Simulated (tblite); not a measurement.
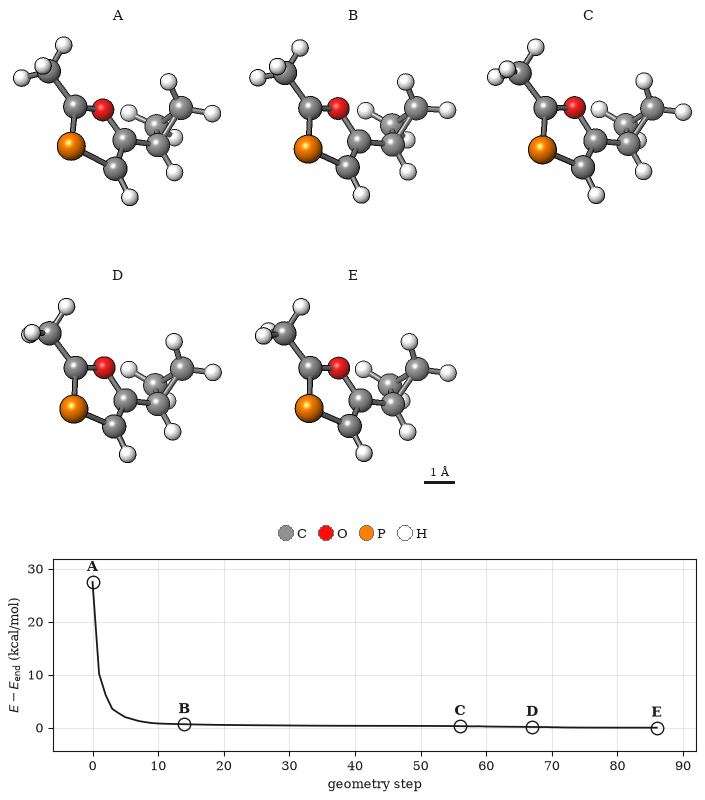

Frames of a relaxation of C$_{7}$H$_{9}$OP, marked on the history of the run. A ball-and-stick model, seen from a free direction.

These are results of GFN2-xTB geometry optimisation, gas phase (tblite 0.8.0), not measurements. 

What happens along the run?

Answer. After 86 geometry steps the energy has fallen by 27.5 kcal/mol. The atom that moves furthest after the best rigid fit is an H atom (0.66 Å). Largest moves by element: H 0.66 Å, P 0.16 Å, C 0.13 Å, O 0.09 Å. Some distances before and after: C–P 1.926 → 1.765 Å, C–O 1.258 → 1.345 Å, C–O 1.279 → 1.343 Å, C–H 1.126 → 1.079 Å. Among the angles between lasting bonds that change: C–C–P 101.8° → 111.3°, C–O–C 121.4° → 111.9°, C–C–O 123.2° → 116.3°. Groups turn about C–C by about 35°. Cost: 0.5 s on 1 thread of Intel(R) Xeon(R) 6975P-C, with other jobs on the host. From step 0 to 14: an H atom moves most (0.15 Å), energy −26.8 kcal/mol. From step 14 to 56: an H atom moves most (0.21 Å), energy −0.36 kcal/mol. From step 56 to 67: H atoms move most (0.23 Å), energy −0.16 kcal/mol. From step 67 to 86: an H atom moves most (0.20 Å), energy −0.13 kcal/mol.

```
step  E − E(0), kcal/mol
   0                0.00
   1              -17.31
   2              -21.32
   3              -23.93
   4              -24.77
   5              -25.51
   6              -25.86
   7              -26.22
   8              -26.44
   9              -26.61
  10              -26.70
  14              -26.84
  18              -26.94
  22              -27.00
  26              -27.04
  30              -27.08
  34              -27.11
  38              -27.13
  42              -27.14
  46              -27.15
  50              -27.16
  54              -27.18
  58              -27.24
  62              -27.30
  66              -27.34
  70              -27.41
  74              -27.47
  78              -27.48
  82              -27.49
  86              -27.49
```
